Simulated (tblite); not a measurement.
# GFN1-xTB run of SiI2F2 (SMILES F[Si](F)(I)I)

Aim: the electronic atomisation energy of SiI2F2 at GFN1-xTB, from 4 runs. 

The calculation is run with tblite 0.8.0.

10 further runs of the same task are left out: 10 set aside as unsound or not needed.

## 1. The structure to begin with

SiI2F2: 5 atoms, total charge 0, spin state singlet. As SMILES, `F[Si](F)(I)I`. The shape was relaxed beforehand at GFN1-xTB.

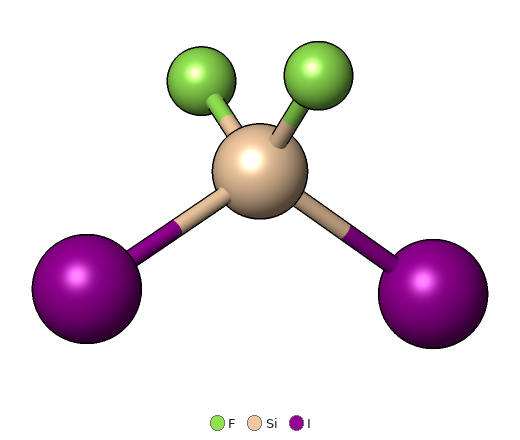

Viewed from a chosen angle; fluorine green, silicon light orange, iodine purple.

## 2. The harmonic vibrations at GFN1-xTB

molecule.xyz

```xyz
5

F      1.303905    -1.065409     0.026974
Si     0.052996    -0.077936     0.076818
F     -0.461801    -0.172022     1.582972
I     -1.687698    -0.954932    -1.394952
I      0.842397     2.196699    -0.333212
```

calc.py

```python
import json
import numpy as np
from tblite.interface import Calculator
from tblite.interface import symbols_to_numbers
from ase.data import atomic_masses

symbols = list(map(str, np.loadtxt("molecule.xyz", skiprows=2, usecols=0, dtype=str, ndmin=1)))
numbers = np.array(symbols_to_numbers(symbols))
positions = np.loadtxt("molecule.xyz", skiprows=2, usecols=(1, 2, 3), ndmin=2) / 0.529177210903

calculator = Calculator("GFN1-xTB", numbers, positions, charge=0, uhf=0)
calculator.set("verbosity", 0)
calculator.set("accuracy", 0.01)
sp = calculator.singlepoint()
h = 0.005  # bohr
n = positions.size
H, D = np.zeros((n, n)), np.zeros((n, 3))
for a in range(n):
    g, d = [], []
    for sign in (1, -1):
        x = positions.ravel().copy()
        x[a] += sign * h
        calculator.update(x.reshape(-1, 3))
        y = calculator.singlepoint()
        g.append(y.get('gradient').ravel())
        d.append(y.get('dipole'))
    H[a], D[a] = (g[0] - g[1]) / (2 * h), (d[0] - d[1]) / (2 * h)
mass = np.repeat(atomic_masses[numbers], 3)
H = (H + H.T) / 2 / np.sqrt(np.outer(mass, mass))
# project out translations and rotations
com = positions - atomic_masses[numbers] @ positions / atomic_masses[numbers].sum()
T = [np.tile(v, len(numbers)) for v in np.eye(3)] + [np.cross(com, v).ravel() for v in np.eye(3)]
U, sv, _ = np.linalg.svd((np.array(T) * np.sqrt(mass)).T)
Q = U[:, (sv > 1e-3 * sv.max()).sum():]
w, V = np.linalg.eigh(Q.T @ H @ Q)
freq = np.sign(w) * np.sqrt(np.abs(w)) * 5140.487
inten = (((Q @ V).T / np.sqrt(mass)) @ D) ** 2
inten = inten.sum(axis=1) * 974.88
print(f"E = {sp.get('energy'):.8f} Eh, max gradient {np.abs(sp.get('gradient')).max():.2e} Eh/bohr")
print("mode   frequency/cm^-1   IR/(km/mol)")
for i, (v, s) in enumerate(zip(freq, inten), 1):
    print(f"{i:4d} {v:14.2f} {s:14.3f}")
zpe = freq[freq > 0].sum() / 2 / 219474.63
print(f"imaginary modes: {(freq < -10).sum()}, zero-point energy {zpe:.6f} Eh = {zpe * 2625.4996:.4f} kJ/mol")
out = {k: np.asarray(sp.get(k)).tolist() for k in ("energy", "gradient", "charges", "dipole", "orbital-energies", "orbital-occupations")}
out.update(symbols=symbols, positions=(positions * 0.529177210903).tolist(), frequencies=freq.tolist(), intensities=inten.tolist(), zpe=zpe)
json.dump(out, open("results.json", "w"))
```

Started as:

```bash
python calc.py
```

The program printed:

```text
E = -20.30754842 Eh, max gradient 2.25e-05 Eh/bohr
mode   frequency/cm^-1   IR/(km/mol)
   1          83.66          0.428
   2         163.65          0.000
   3         187.19         15.828
   4         214.43         43.924
   5         227.29         18.580
   6         365.38         34.372
   7         558.13        249.220
   8         778.59        252.466
   9         806.98        238.714
imaginary modes: 0, zero-point energy 0.007712 Eh = 20.2486 kJ/mol
```

Run time: 0.49 s. Hardware: 1 thread of Intel Xeon at 2.70GHz, shared host.

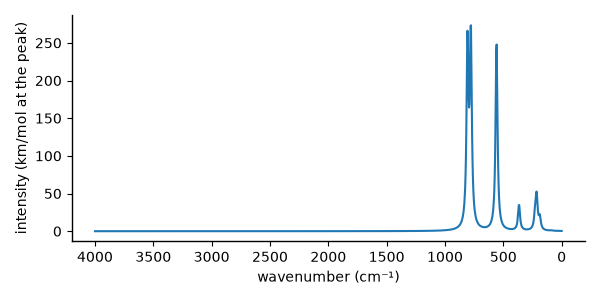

Harmonic infrared spectrum, unscaled, lines broadened by 10 cm⁻¹.

## 3. The F atom: a single-point energy at GFN1-xTB

input.xyz

```xyz
1

F      0.000000     0.000000     0.000000
```

run.py

```python
import json
import numpy as np
from tblite.interface import Calculator
from tblite.interface import symbols_to_numbers

symbols = list(map(str, np.loadtxt("input.xyz", skiprows=2, usecols=0, dtype=str, ndmin=1)))
numbers = np.array(symbols_to_numbers(symbols))
positions = np.loadtxt("input.xyz", skiprows=2, usecols=(1, 2, 3), ndmin=2) / 0.529177210903

calculator = Calculator("GFN1-xTB", numbers, positions, charge=0, uhf=1)
calculator.set("verbosity", 0)
calculator.set("accuracy", 0.1)
calculator.add("spin-polarization", 1.0)
sp = calculator.singlepoint()

print(f"Energy: {sp.get('energy') * 2625.4996:.8f} kJ/mol")
eps = np.atleast_2d(sp.get("orbital-energies")) * 27.211386
occ = np.atleast_2d(sp.get("orbital-occupations"))
filled = occ.sum(axis=0) if eps.shape[0] == 1 else occ[0]
homo = np.nonzero(filled > 0.5)[0].max()
print(f"HOMO {eps[0, homo]:.4f} eV")
if homo + 1 < eps.shape[1]:
    print(f"LUMO {eps[0, homo + 1]:.4f} eV, gap {eps[0, homo + 1] - eps[0, homo]:.4f} eV")
mu = sp.get("dipole") * 2.541746
print(f"dipole: {np.linalg.norm(mu):.4f} D, components " + " ".join(f"{c:.4f}" for c in mu))
q = sp.get("charges")
print("Charges:", " ".join(f"{s}{i + 1}={c:+.4f}" for i, (s, c) in enumerate(zip(symbols, q))))
out = {k: np.asarray(sp.get(k)).tolist() for k in ("energy", "gradient", "charges", "dipole", "orbital-energies", "orbital-occupations")}
out.update(symbols=symbols, positions=(positions * 0.529177210903).tolist())
json.dump(out, open("results.json", "w"))
```

Started as:

```bash
python run.py
```

The program printed:

```text
Energy: -13158.76074812 kJ/mol
HOMO -18.0887 eV
dipole: 0.0000 D, components 0.0000 0.0000 0.0000
Charges: F1=+0.0000
```

Wall time 0.15 s (1 thread of Intel Xeon at 2.70GHz, shared host).

## 4. The I atom: the energy at GFN1-xTB

xtb_job.py

```python
import json
import numpy as np
from ase import Atoms
from tblite.ase import TBLite
from ase.units import Hartree
from ase.units import Debye

molecule = Atoms(
    symbols=["I"],
    positions=[
        [0.000000, 0.000000, 0.000000],
    ],
)
start = molecule.get_positions()

molecule.calc = TBLite(
    method="GFN1-xTB",
    charge=0,
    multiplicity=2,
    accuracy=0.1,
    spin_polarization=1.0,
)
print(f"Potential energy: {molecule.get_potential_energy() / Hartree:.6f} Eh")
print(f"Dipole: {np.linalg.norm(molecule.get_dipole_moment()) / Debye:.4f} D")
for a, q in zip(molecule, molecule.get_charges()):
    print(f"{a.symbol}{a.index + 1} {q:+.4f}")
json.dump(dict(energy=molecule.get_potential_energy(), forces=molecule.get_forces().tolist(), dipole=molecule.get_dipole_moment().tolist(), charges=molecule.get_charges().tolist(),
               symbols=molecule.get_chemical_symbols(), start=start.tolist(), final=molecule.positions.tolist()), open("results.json", "w"))
```

Run the same way, it converges to -3.89149 Eh (log not shown).

## 5. The Si atom: a single-point energy at GFN1-xTB

molecule.xyz

```xyz
1

Si     0.000000     0.000000     0.000000
```

job.py

```python
"""GFN1-xTB single point"""
import json
import numpy as np
from tblite.interface import Calculator
from tblite.interface import symbols_to_numbers

symbols = list(map(str, np.loadtxt("molecule.xyz", skiprows=2, usecols=0, dtype=str, ndmin=1)))
numbers = np.array(symbols_to_numbers(symbols))
positions = np.loadtxt("molecule.xyz", skiprows=2, usecols=(1, 2, 3), ndmin=2) / 0.529177210903

tb = Calculator("GFN1-xTB", numbers, positions, charge=0, uhf=2)
tb.set("accuracy", 0.1)
tb.add("spin-polarization", 1.0)
res = tb.singlepoint()

print(f"Total energy: {res.get('energy'):.8f} Eh")
eps = np.atleast_2d(res.get("orbital-energies")) * 27.211386
occ = np.atleast_2d(res.get("orbital-occupations"))
filled = occ.sum(axis=0) if eps.shape[0] == 1 else occ[0]
homo = np.nonzero(filled > 0.5)[0].max()
print(f"HOMO {eps[0, homo]:.4f} eV")
if homo + 1 < eps.shape[1]:
    print(f"LUMO {eps[0, homo + 1]:.4f} eV, gap {eps[0, homo + 1] - eps[0, homo]:.4f} eV")
mu = res.get("dipole") * 2.541746
print(f"Dipole moment: {np.linalg.norm(mu):.4f} D, components " + " ".join(f"{c:.4f}" for c in mu))
q = res.get("charges")
print("Charges:", " ".join(f"{s}{i + 1}={c:+.4f}" for i, (s, c) in enumerate(zip(symbols, q))))
out = {k: np.asarray(res.get(k)).tolist() for k in ("energy", "gradient", "charges", "dipole", "orbital-energies", "orbital-occupations")}
out.update(symbols=symbols, positions=(positions * 0.529177210903).tolist())
json.dump(out, open("results.json", "w"))
```

Started as:

```bash
python job.py
```

The program printed:

```text
------------------------------------------------------------
  cycle        total energy    energy error   density error
------------------------------------------------------------
      1     -1.652198985142  -1.6521990E+00   8.1649658E-01
      2     -1.652198985142   0.0000000E+00   4.8989795E-01
      3     -1.652198985142   0.0000000E+00   2.9390938E-05
      4     -1.652198985142   0.0000000E+00   9.1374525E-14
------------------------------------------------------------

 total:                                   0.001 sec
Total energy: -1.65219899 Eh
HOMO -8.3397 eV
LUMO -3.1401 eV, gap 5.1996 eV
Dipole moment: 0.0000 D, components 0.0000 0.0000 0.0000
Charges: Si1=+0.0000
```

Wall time 0.19 s (1 thread of Intel Xeon at 2.70GHz, shared host).

## 6. Results

Level: GFN1-xTB.

| quantity | value |
| --- | --- |
| molecule: total energy | -20.30755 Eh |
| molecule: dipole moment | 1.74 D |
| molecule: HOMO energy | -11.48 eV |
| molecule: LUMO energy | -5.66 eV |
| molecule: HOMO–LUMO gap | 5.83 eV |
| molecule: largest force on an atom | 0.002 eV/Å |
| molecule: lowest harmonic wavenumber | 84 cm⁻¹ |
| molecule: highest harmonic wavenumber | 807 cm⁻¹ |
| molecule: zero-point energy | 20.2 kJ/mol |
| F atom: total energy | -5.01191 Eh |
| F atom: dipole moment | 0.00 D |
| F atom: HOMO energy (as the program lists it) | -18.09 eV |
| F atom: largest force on an atom | 0.000 eV/Å |
| I atom: total energy | -3.89149 Eh |
| I atom: dipole moment | 0.00 D |
| I atom: largest force on an atom | 0.000 eV/Å |
| Si atom: total energy | -1.65220 Eh |
| Si atom: dipole moment | 0.00 D |
| Si atom: HOMO energy (as the program lists it) | -8.34 eV |
| Si atom: LUMO energy (as the program lists it) | -3.14 eV |
| Si atom: largest force on an atom | 0.000 eV/Å |
| electronic atomisation energy | 23.090 eV |

Taking the molecule apart into free atoms costs 23.09 eV (2228 kJ/mol), before zero-point energy and without spin-orbit coupling. Tight-binding and semi-empirical models aren't fitted to free atoms, so this value can be far from the true one. All 9 modes (molecule) are real, so the shape is a minimum at this level. Mulliken charges (molecule) run from -0.25 on F3 to +0.51 on Si2.
